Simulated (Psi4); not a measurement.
## Energy and gradient calculation, with input and output: CHClNSi

CHClNSi, multiplicity 2, SMILES N#C[SiH]Cl, computed with PBE0/def2-SVPD, UKS (Psi4 1.11).

The geometry comes from this level: PBE0-D4/def2-TZVP.

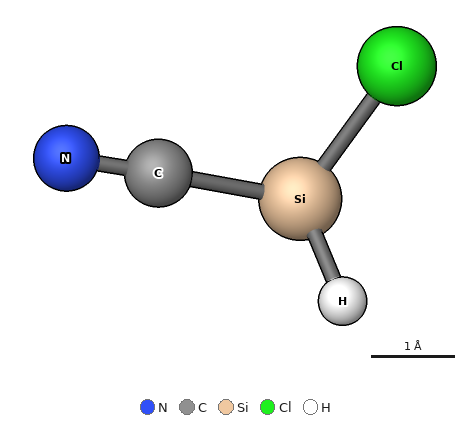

Fig. 1: The structure as given in the input (ball-and-stick view, seen on its broad side).

**Input (chclnsi.inp)**
```
memory 1600 MB

molecule {
  0 2
  N     -1.370200     0.130500    -1.827500
  C     -0.756100     0.007500    -0.858000
  Si     0.105400    -0.310100     0.730000
  Cl     2.040100    -0.810700     0.347000
  H      0.030700     0.909000     1.567100
  units angstrom
  symmetry c1
}

set {
  basis     def2-SVPD
  reference uks
  scf_type  df
  guess     gwh
}

E, wfn = gradient("pbe0", return_wfn=True)
```

Run on 1 thread of Intel Xeon (Sapphire Rapids), 16 GiB of memory available, shared host.

Launch command:
```bash
psi4 -i chclnsi.inp -o chclnsi.out -n 1
```

**Log**
```
Psi4 1.11 release

gradient() will perform analytic gradient computation.

   => Loading Basis Set <=

    Name: DEF2-SVPD
    Role: ORBITAL
    Keyword: BASIS

         ---------------------------------------------------------
                                   SCF
                              UKS Reference
                        1 Threads,   1525 MiB Core
         ---------------------------------------------------------

  ==> Geometry <==

    Molecular point group: c1
    Full point group: C1

    Geometry (in Angstrom), charge = 0, multiplicity = 2:

       Center              X                  Y                   Z               Mass
    ------------   -----------------  -----------------  -----------------  -----------------
         N           -1.882218157354     0.510587174624    -1.808047226530    14.003074004430
         C           -1.268118157354     0.387587174624    -0.838547226530    12.000000000000
         SI          -0.406618157354     0.069987174624     0.749452773470    27.976926534650
         CL           1.528081842646    -0.430612825376     0.366452773470    34.968852682000
         H           -0.481318157354     1.289087174624     1.586552773470     1.007825032230

  Running in c1 symmetry.

  Rotational constants: A =      0.44657  B =      0.08033  C =      0.06879 [cm^-1]
  Rotational constants: A =  13387.95075  B =   2408.22712  C =   2062.30139 [MHz]
  Nuclear repulsion =  165.292693087771681

  Charge       = 0
  Multiplicity = 2
  Electrons    = 45
  Nalpha       = 23
  Nbeta        = 22

  ==> Algorithm <==

  SCF Algorithm Type is DF.
  DIIS enabled.
  MOM disabled.
  Fractional occupation disabled.
  Guess Type is GWH.
  Energy threshold   = 1.00e-08
  Density threshold  = 1.00e-08
  Integral threshold = 1.00e-12

  ==> Primary Basis <==

  Basis Set: DEF2-SVPD
    Blend: DEF2-SVPD
    Number of shells: 41
    Number of basis functions: 99
    Number of Cartesian functions: 107
    Spherical Harmonics?: true
    Max angular momentum: 2

  ==> DFT Potential <==

   => LibXC <=

    Version 7.1.2

   => Composite Functional: PBE0 <=

    PBE0 Hyb-GGA Exchange-Correlation Functional

    Deriv               =              1
    GGA                 =           TRUE
    Meta                =          FALSE

    Exchange Hybrid     =           TRUE
    MP2 Hybrid          =          FALSE

   => Exchange Functionals <=

    0.7500   Perdew, Burke & Ernzerhof

   => Exact (HF) Exchange <=

    0.2500               HF

   => Correlation Functionals <=

    1.0000   Perdew, Burke & Ernzerhof

   => LibXC Density Thresholds  <==

    XC_HYB_GGA_XC_PBEH:  1.00E-15

   => Molecular Quadrature <=

    Radial Scheme          =       TREUTLER
    Pruning Scheme         =           NONE
    Nuclear Scheme         =       TREUTLER

    Blocking Scheme        =         OCTREE
    BS radius alpha        =              1
    Pruning alpha          =              1
    Radial Points          =             75
    Spherical Points       =            302
    Total Points           =         109237
    Total Blocks           =            901
    Max Points             =            256
    Max Functions          =             97
    Weights Tolerance      =       1.00E-15

   => Loading Basis Set <=

    Name: (DEF2-SVPD AUX)
    Role: JKFIT
    Keyword: DF_BASIS_SCF

  ==> Integral Setup <==

  DFHelper Memory: AOs need 0.034 GiB; user supplied 0.856 GiB.
  SCF_SUBTYPE=INCORE selected. In-core MEM_DF algorithm will be used.
  Using in-core AOs.

  ==> MemDFJK: Density-Fitted J/K Matrices <==

    J tasked:                   Yes
    K tasked:                   Yes
    wK tasked:                   No
    Memory [MiB]:               876
    Algorithm:                 Core
    Schwarz Cutoff:           1E-12
    Mask sparsity (%):       1.6325
    Fitting Condition:        1E-10

   => Auxiliary Basis Set <=

  Basis Set: (DEF2-SVPD AUX)
    Blend: DEF2-UNIVERSAL-JKFIT
    Number of shells: 132
    Number of basis functions: 426
    Number of Cartesian functions: 512
    Spherical Harmonics?: true
    Max angular momentum: 4

  Cached 100.0% of DFT collocation blocks in 0.262 [GiB].

  Minimum eigenvalue in the overlap matrix is 3.8068905514E-04.
  Reciprocal condition number of the overlap matrix is 5.6288071342E-05.
    Using symmetric orthogonalization.

  ==> Pre-Iterations <==

  SCF Guess: Generalized Wolfsberg-Helmholtz applied to core Hamiltonian.

   -------------------------------------------------------
    Irrep   Nso     Nmo     Nalpha   Nbeta   Ndocc  Nsocc
   -------------------------------------------------------
     A         99      99      23      22      22       1
   -------------------------------------------------------
    Total      99      99      23      22      22       1
   -------------------------------------------------------

  ==> Iterations <==

                           Total Energy        Delta E     RMS |[F,P]|

   @DF-UKS iter   1:  -833.09478465262805   -8.33095e+02   7.54396e-02 DIIS/ADIIS
   @DF-UKS iter   2:  -820.60099878954873    1.24938e+01   4.47227e-02 DIIS/ADIIS
   @DF-UKS iter   3:  -809.24526689002971    1.13557e+01   5.17416e-02 DIIS/ADIIS
   @DF-UKS iter   4:  -841.05712211923174   -3.18119e+01   1.44418e-02 DIIS/ADIIS
   @DF-UKS iter   5:  -840.53241798497390    5.24704e-01   1.92675e-02 DIIS/ADIIS
   @DF-UKS iter   6:  -842.27086442923451   -1.73845e+00   5.21468e-03 DIIS/ADIIS
   @DF-UKS iter   7:  -842.41924107968805   -1.48377e-01   2.65599e-03 DIIS/ADIIS
   @DF-UKS iter   8:  -842.45519391645109   -3.59528e-02   4.13990e-04 DIIS/ADIIS
   @DF-UKS iter   9:  -842.45640524678242   -1.21133e-03   1.28147e-04 DIIS/ADIIS
   @DF-UKS iter  10:  -842.45653525386365   -1.30007e-04   4.44183e-05 DIIS
   @DF-UKS iter  11:  -842.45655555881751   -2.03050e-05   1.73934e-05 DIIS
   @DF-UKS iter  12:  -842.45656008306594   -4.52425e-06   7.06158e-06 DIIS
   @DF-UKS iter  13:  -842.45656128205792   -1.19899e-06   4.15159e-06 DIIS
   @DF-UKS iter  14:  -842.45656183345864   -5.51401e-07   2.18503e-06 DIIS
   @DF-UKS iter  15:  -842.45656194582398   -1.12365e-07   7.73890e-07 DIIS
   @DF-UKS iter  16:  -842.45656196483287   -1.90089e-08   2.60846e-07 DIIS
   @DF-UKS iter  17:  -842.45656196701520   -2.18233e-09   1.00713e-07 DIIS
   @DF-UKS iter  18:  -842.45656196723780   -2.22599e-10   6.07734e-08 DIIS
   @DF-UKS iter  19:  -842.45656196729021   -5.24096e-11   1.98990e-08 DIIS
   @DF-UKS iter  20:  -842.45656196729772   -7.50333e-12   6.84877e-09 DIIS
  Energy and wave function converged.

  ==> Post-Iterations <==

   Electrons on quadrature grid:
      Nalpha   =   22.9999949957 ; deviation = -5.004e-06
      Nbeta    =   21.9999990150 ; deviation = -9.850e-07
      Ntotal   =   44.9999940107 ; deviation = -5.989e-06

   @Spin Contamination Metric:   3.649482402E-03
   @S^2 Expected:                7.500000000E-01
   @S^2 Observed:                7.536494824E-01
   @S   Expected:                5.000000000E-01
   @S   Observed:                5.000000000E-01

    Orbital Energies [Eh]
    ---------------------

    Alpha Occupied:

       1A   -101.724639     2A    -66.339113     3A    -14.424397
       4A    -10.280758     5A     -9.574044     6A     -7.313264
       7A     -7.307574     8A     -7.306464     9A     -5.424946
      10A     -3.765007    11A     -3.762386    12A     -3.759702
      13A     -0.947178    14A     -0.891766    15A     -0.636259
      16A     -0.494521    17A     -0.450089    18A     -0.411042
      19A     -0.403278    20A     -0.386472    21A     -0.381842
      22A     -0.369993    23A     -0.270394

    Alpha Virtual:

      24A     -0.058087    25A     -0.027388    26A      0.009200
      27A      0.018099    28A      0.037487    29A      0.063338
      30A      0.068753    31A      0.071929    32A      0.087625
      33A      0.109219    34A      0.117189    35A      0.134691
      36A      0.154613    37A      0.175372    38A      0.180613
      39A      0.199241    40A      0.209200    41A      0.230943
      42A      0.234936    43A      0.255973    44A      0.274499
      45A      0.283025    46A      0.294314    47A      0.306926
      48A      0.316262    49A      0.326706    50A      0.333293
      51A      0.359185    52A      0.372269    53A      0.403644
      54A      0.447454    55A      0.457097    56A      0.481118
      57A      0.497388    58A      0.530521    59A      0.545304
      60A      0.582339    61A      0.606959    62A      0.617164
      63A      0.648374    64A      0.672983    65A      0.700482
      66A      0.731093    67A      0.743367    68A      0.805242
      69A      0.817242    70A      0.865867    71A      0.914049
      72A      0.949611    73A      0.959191    74A      0.963807
      75A      0.989651    76A      1.009669    77A      1.048516
      78A      1.110703    79A      1.128752    80A      1.146057
      81A      1.175359    82A      1.200850    83A      1.244537
      84A      1.271188    85A      1.474694    86A      1.526217
      87A      1.688238    88A      1.712083    89A      1.774167
      90A      1.782951    91A      1.814452    92A      1.831842
      93A      2.135121    94A      2.433295    95A      2.434297
      96A      2.726295    97A      2.898476    98A      2.901888
      99A      3.478972

    Beta Occupied:

       1A   -101.723873     2A    -66.335535     3A    -14.422137
       4A    -10.281015     5A     -9.573298     6A     -7.312223
       7A     -7.306030     8A     -7.305694     9A     -5.419955
      10A     -3.759691    11A     -3.757050    12A     -3.753663
      13A     -0.943108    14A     -0.886872    15A     -0.621084
      16A     -0.486732    17A     -0.442305    18A     -0.399378
      19A     -0.396820    20A     -0.380749    21A     -0.376315
      22A     -0.367183

    Beta Virtual:

      23A     -0.137944    24A     -0.047825    25A     -0.008354
      26A      0.018233    27A      0.035963    28A      0.044439
      29A      0.070787    30A      0.075588    31A      0.079180
      32A      0.098027    33A      0.116355    34A      0.121250
      35A      0.141936    36A      0.162406    37A      0.180000
      38A      0.197308    39A      0.206474    40A      0.215009
      41A      0.235244    42A      0.244024    43A      0.261531
      44A      0.282246    45A      0.294230    46A      0.300538
      47A      0.312422    48A      0.324683    49A      0.331593
      50A      0.340763    51A      0.363304    52A      0.378295
      53A      0.410244    54A      0.461618    55A      0.465490
      56A      0.489335    57A      0.512687    58A      0.544196
      59A      0.554957    60A      0.587061    61A      0.618069
      62A      0.627039    63A      0.663855    64A      0.684496
      65A      0.709753    66A      0.745581    67A      0.754259
      68A      0.816819    69A      0.823424    70A      0.870929
      71A      0.922067    72A      0.955873    73A      0.963272
      74A      0.969614    75A      0.992860    76A      1.016942
      77A      1.056213    78A      1.116893    79A      1.130247
      80A      1.151181    81A      1.178949    82A      1.205893
      83A      1.251827    84A      1.273581    85A      1.479415
      86A      1.529423    87A      1.697735    88A      1.717748
      89A      1.772614    90A      1.782397    91A      1.817678
      92A      1.835417    93A      2.145686    94A      2.440448
      95A      2.441485    96A      2.729184    97A      2.900095
      98A      2.907055    99A      3.481715

    Final Occupation by Irrep:
              A
    DOCC [    22 ]
    SOCC [     1 ]
    NA   [    23 ]
    NB   [    22 ]

  @DF-UKS Final Energy:  -842.45656196729772

   => Energetics <=

    Nuclear Repulsion Energy =            165.2926930877716813
    One-Electron Energy =               -1489.7329899933124580
    Two-Electron Energy =                 528.3775211057508159
    DFT Exchange-Correlation Energy =     -46.3937861675076775
    Empirical Dispersion Energy =           0.0000000000000000
    VV10 Nonlocal Energy =                  0.0000000000000000
    Total Energy =                       -842.4565619672977164

  UHF NO Occupations:
  HONO-2 :   21  A 1.9997007
  HONO-1 :   22  A 1.9987528
  HONO-0 :   23  A 1.0000000
  LUNO+0 :   24  A 0.0012472
  LUNO+1 :   25  A 0.0002993
  LUNO+2 :   26  A 0.0001051
  LUNO+3 :   27  A 0.0000757

Computation Completed

Properties will be evaluated at   0.000000,   0.000000,   0.000000 [a0]

Properties computed using the SCF density matrix

 Multipole Moments:

 ------------------------------------------------------------------------------------
     Multipole            Electronic (a.u.)      Nuclear  (a.u.)        Total (a.u.)
 ------------------------------------------------------------------------------------

 L = 1.  Multiply by 2.5417464519 to convert [e a0] to [Debye]
 Dipole X            :          2.1939389           -1.8534757            0.3404632
 Dipole Y            :         -1.6510606            1.6027199           -0.0483406
 Dipole Z            :         -0.0390247            1.1734723            1.1344476
 Magnitude           :                                                    1.1854212

 ------------------------------------------------------------------------------------

	total time  =          9 seconds =       0.15 minutes

         ------------------------------------------------------------
                                   SCF GRAD
         ------------------------------------------------------------

  ==> Geometry <==

    Molecular point group: c1
    Full point group: C1

    Geometry (in Angstrom), charge = 0, multiplicity = 2:

       Center              X                  Y                   Z               Mass
    ------------   -----------------  -----------------  -----------------  -----------------
         N           -1.882218157354     0.510587174624    -1.808047226530    14.003074004430
         C           -1.268118157354     0.387587174624    -0.838547226530    12.000000000000
         SI          -0.406618157354     0.069987174624     0.749452773470    27.976926534650
         CL           1.528081842646    -0.430612825376     0.366452773470    34.968852682000
         H           -0.481318157354     1.289087174624     1.586552773470     1.007825032230

  Nuclear repulsion =  165.292693087771681

  ==> Basis Set <==

  Basis Set: DEF2-SVPD
    Blend: DEF2-SVPD
    Number of shells: 41
    Number of basis functions: 99
    Number of Cartesian functions: 107
    Spherical Harmonics?: true
    Max angular momentum: 2

  ==> DFJKGrad: Density-Fitted SCF Gradients <==

    Gradient:                    1
    J tasked:                  Yes
    K tasked:                  Yes
    wK tasked:                  No
    Integrals threads:           1
    Memory [MiB]:             1144
    Schwarz Cutoff:          1E-12
    Fitting Condition:       1E-10

   => Auxiliary Basis Set <=

  Basis Set: (DEF2-SVPD AUX)
    Blend: DEF2-UNIVERSAL-JKFIT
    Number of shells: 132
    Number of basis functions: 426
    Number of Cartesian functions: 512
    Spherical Harmonics?: true
    Max angular momentum: 4

  ==> DFT Potential <==

   => LibXC <=

    Version 7.1.2

   => Composite Functional: PBE0 <=

    PBE0 Hyb-GGA Exchange-Correlation Functional

    Deriv               =              1
    GGA                 =           TRUE
    Meta                =          FALSE

    Exchange Hybrid     =           TRUE
    MP2 Hybrid          =          FALSE

   => Exchange Functionals <=

    0.7500   Perdew, Burke & Ernzerhof

   => Exact (HF) Exchange <=

    0.2500               HF

   => Correlation Functionals <=

    1.0000   Perdew, Burke & Ernzerhof

   => LibXC Density Thresholds  <==

    XC_HYB_GGA_XC_PBEH:  1.00E-15

   => Molecular Quadrature <=

    Radial Scheme          =       TREUTLER
    Pruning Scheme         =           NONE
    Nuclear Scheme         =       TREUTLER

    Blocking Scheme        =         OCTREE
    BS radius alpha        =              1
    Pruning alpha          =              1
    Radial Points          =             75
    Spherical Points       =            302
    Total Points           =         109237
    Total Blocks           =            901
    Max Points             =            256
    Max Functions          =             97
    Weights Tolerance      =       1.00E-15

  -Total Gradient:
     Atom            X                  Y                   Z
    ------   -----------------  -----------------  -----------------
       1        0.009064866594    -0.001943180073     0.014164877115
       2       -0.007130369831     0.001494793286    -0.010587322304
       3        0.008523920223    -0.000192643078    -0.003820234433
       4       -0.010266571778     0.002532423056     0.001858307527
       5       -0.000179429710    -0.001889219903    -0.001545723335

	total time  =          1 seconds =       0.02 minutes

    Psi4 run time: 0:00:10.26
```

**Results in brief**

| quantity | value |
| --- | --- |
| outcome | converged |
| total energy | −842.456562 hartree |
| basis functions | 99 |
| largest force | 0.871 eV/Å |
| ⟨S²⟩ | 0.754 |
| dipole moment | 3.01 D |
| wall time | 11 s |
| peak memory | 0.5 GiB |
